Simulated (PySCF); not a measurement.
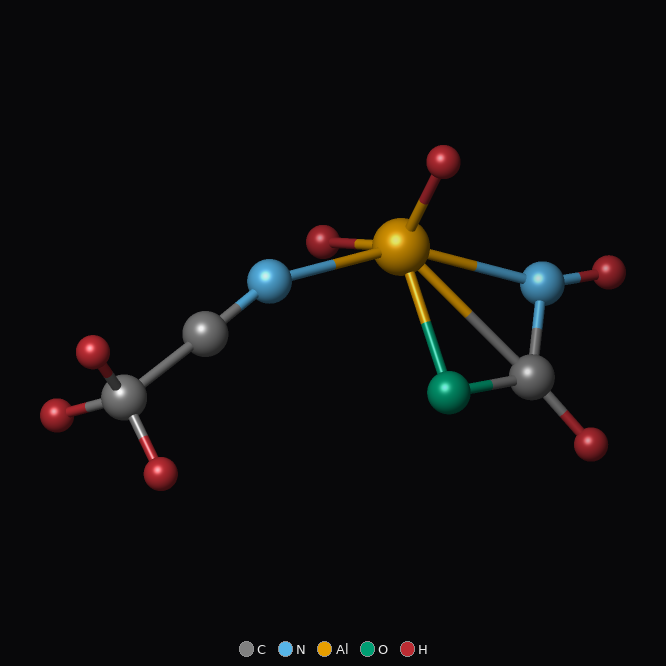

The geometry was computed by an optimisation with GFN2-xTB. No frequency run is at hand to confirm it as a minimum. Method: PBE0/def2-SVPD, gas phase (PySCF 2.14.0). Excitations: vertical, linear response.

What is the HOMO energy (Kohn–Sham orbital)?

−6.94 eV.

Give the mean static polarisability at this level.

80.1 bohr³.

Give the brightest of the 6 lowest singlets at this level.

5.84 eV.

Estimate the dipole moment.

5.36 D.

The geometry is semi-empirical. Around Al such bond lengths and angles can be off by a tenth of an ångström or more and by several degrees, and values that hang on the shape move with them.

Cost: the TDDFT PBE0/def2-SVPD run behind this (14 atoms in its input) took 28 s (wall time) on one thread of Intel Xeon Platinum 8488C, with a peak memory of 0.84 GiB. The host was shared with other jobs.
